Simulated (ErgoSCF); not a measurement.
# [BH3]− (SMILES [BH3-]) at 6 levels

Wanted: a comparison of 6 runs (UHF/STO-3G, UHF/3-21G, UHF/pcseg-1, UB3LYP/6-31G*, UPBE0/def2-SVP, UPBELYP/6-311++G**) of [BH3]−. 

The calculation is run with ErgoSCF 3.8.

7 further runs of the same task are left out: 2 that didn't finish, 5 set aside as unsound or not needed.

### 1 The system as given

The species is [BH3]− (4 atoms), meant as a doublet with charge -1. As SMILES, `[BH3-]`. The coordinates come from a GFN2-xTB relaxation.

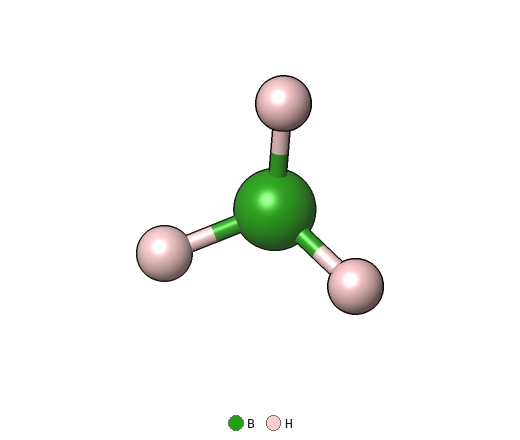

Viewed from a chosen angle; boron green, hydrogen pink.

### 2 A single-point energy at UHF/STO-3G (run 1)

The input, ergo.in:

```
# BH3
set_nthreads(1)
molecule_inline Angstrom
B  0.150430 -0.037330 -0.233800
H  0.917080 0.452560 0.628490
H  -0.279230 -1.161080 0.118390
H  -0.788270 0.745860 -0.513080
EOF
scf.output_mulliken_pop = 1
tmpdir = "."
scf.max_number_of_iterations = 120
basis = "STO-3G"
charge = -1
scf.use_diagonalization = 1
spin_polarization = 1
run "HF"
```

The basis set STO-3G is read from a file made from the Basis Set Exchange's data (not shown).

The run is started by

```console
$ ergo ergo.in
```

The program printed:

```text
[...]
INSC SCF_general constructor, number of basis functions: 8
[...]
INSC Energy   1 =        -19.07769847899
[...]
INDE E_LUMO =          0.73051583651
[...]
INSC Energy  10 =        -25.86457711951  ( diff     -0.000000000011411 )
[...]
RESC CONVERGED after  10 iterations.
RESC FINAL ENERGY:        -25.86457711951
RESC FINAL <S2> =          0.75745527680
[...]
INSC SCF: dipole_moment_x [atomic units] =      -0.09577658
INSC SCF: dipole_moment_y [atomic units] =       0.02381489
INSC SCF: dipole_moment_z [atomic units] =       0.14964645
[...]
```

It took 0.81 s on 1 thread of AMD EPYC 7R43 (Zen 3), shared host; peak memory 0.26 GiB.

### 3 The energy at UHF/3-21G (run 2)

The input, geom.xyz:

```xyz
4
BH3
B      0.150430    -0.037330    -0.233800
H      0.917080     0.452560     0.628490
H     -0.279230    -1.161080     0.118390
H     -0.788270     0.745860    -0.513080
```

The input, job.ego:

```
set_nthreads("env")
molecule "geom.xyz"
charge = -1
scf.max_number_of_iterations = 120
tmpdir = "."
basis = "3-21G"
scf.use_diagonalization = 1
spin_polarization = 1
scf.output_mulliken_pop = 1
run "HF"
```

The basis set 3-21G is read from a file made from the Basis Set Exchange's data (not shown).

The run is started by

```console
$ ergo job.ego
```

The program printed:

```text
[...]
INSC SCF_general constructor, number of basis functions: 15
[...]
INSC Energy   1 =        -13.45177342620
[...]
INDE E_LUMO =          0.41064290361
[...]
INSC Energy  12 =        -26.18425718709  ( diff     -0.000000000004903 )
[...]
RESC CONVERGED after  12 iterations.
RESC FINAL ENERGY:        -26.18425718709
RESC FINAL <S2> =          0.75895249733
[...]
INSC SCF: dipole_moment_x [atomic units] =      -0.21229511
INSC SCF: dipole_moment_y [atomic units] =       0.05267138
INSC SCF: dipole_moment_z [atomic units] =       0.33105523
[...]
```

Wall time 0.89 s (1 thread of AMD EPYC 7R43 (Zen 3), shared host); peak memory 0.26 GiB.

Run 3 isn't shown in full; the table further down has it.

### 4 A single-point energy at UB3LYP/6-31G(d) (spherical functions) (run 4)

The input, input.xyz:

```xyz
4

B      0.150430    -0.037330    -0.233800
H      0.917080     0.452560     0.628490
H     -0.279230    -1.161080     0.118390
H     -0.788270     0.745860    -0.513080
```

The input, run.inp:

```
set_nthreads("env")
molecule "input.xyz"
charge = -1
XC.sparse_mode = 0
basis = "6-31G*"
spin_polarization = 1
scf.output_mulliken_pop = 1
scf.use_diagonalization = 1
XC.radint = 1e-11
scf.max_number_of_iterations = 120
tmpdir = "."
XC.angint = 41
run "B3LYP-G"
```

The basis set 6-31G* is read from a file made from the Basis Set Exchange's data (not shown).

The run is started by

```console
$ ergo < run.inp
```

The program printed:

```text
[...]
INDF Weighted mixed functional:
[...]
INSC Energy   1 =        -10.58214317170
[...]
INDE E_LUMO =          0.25833823535
[...]
INSC Energy  10 =        -26.57378140441  ( diff     -0.000000000107057 )
[...]
RESC CONVERGED after  10 iterations.
RESC FINAL ENERGY:        -26.57378140441
RESC FINAL <S2> =          0.75237317279
[...]
INSC SCF: dipole_moment_x [atomic units] =      -0.22186161
INSC SCF: dipole_moment_y [atomic units] =       0.05503012
INSC SCF: dipole_moment_z [atomic units] =       0.34592735
[...]
```

Wall time 2.3 s (1 thread of AMD EPYC 7R43 (Zen 3), shared host); peak memory 0.26 GiB.

Run 5 isn't shown in full; the table further down has it.

### 5 The energy at UPBELYP/6-311++G(d,p) (run 6)

The input, job.ego:

```
set_nthreads("env")
molecule_inline Angstrom
B      0.150430    -0.037330    -0.233800
H      0.917080     0.452560     0.628490
H     -0.279230    -1.161080     0.118390
H     -0.788270     0.745860    -0.513080
EOF
scf.max_number_of_iterations = 150
charge = -1
spin_polarization = 1
tmpdir = "."
scf.output_mulliken_pop = 1
basis = "6-311++Gss"
run "Combine pbex=1 lyp=1"
```

The run is started by

```console
$ ergo job.ego
```

The program printed:

```text
[...]
INDF Weighted mixed functional:
[...]
INSC Energy   1 =         -8.35288075836
[...]
INDE PURIFICATION CONVERGED after 27 iterations
[...]
INDE PURIFICATION CONVERGED after 40 iterations
[...]
INDE PURIFICATION CONVERGED after 33 iterations
[...]
INDE E(LUMO) - E(HOMO) <=          0.19549214021 =          5.31961216084 eV
[...]
INSC Energy  12 =        -26.54681734964  ( diff     -0.000000000001954 )
[...]
RESC CONVERGED after  12 iterations.
RESC FINAL ENERGY:        -26.54681734964
RESC FINAL <S2> =          0.75156746940
[...]
INSC SCF: dipole_moment_x [atomic units] =      -0.36707075
INSC SCF: dipole_moment_y [atomic units] =       0.09115366
INSC SCF: dipole_moment_z [atomic units] =       0.57198381
[...]
```

It took 3.6 s on 1 thread of AMD EPYC 7R43 (Zen 3), shared host; peak memory 0.26 GiB.

### 6 Overview of the runs

| run | level | integration grid | radint | energy (Eh) | ⟨S²⟩ | wall time |
| --- | --- | --- | --- | --- | --- | --- |
| 1 | UHF/STO-3G | – | – | -25.864577 | 0.757 | 0.81 s |
| 2 | UHF/3-21G | – | – | -26.184257 | 0.759 | 0.89 s |
| 3 | UHF/pcseg-1 | – | – | -26.341350 | 0.756 | 2 s |
| 4 | UB3LYP/6-31G* (spherical functions) | Turbo | 1e-11 | -26.573781 | 0.752 | 2.3 s |
| 5 | UPBE0/def2-SVP | Turbo | 1e-11 | -26.519595 | 0.753 | 3.9 s |
| 6 | UPBELYP/6-311++G** | Turbo | – | -26.546817 | 0.752 | 3.6 s |

### 7 Results

| quantity | value |
| --- | --- |
| run 6: total energy | -26.54682 Eh |
| run 6: ⟨S²⟩ | 0.752 |

Totals of different functionals can't be ranked against each other. In run 1 the basis is minimal, so the values are rough. All runs together took 14 s, the longest 3.9 s.
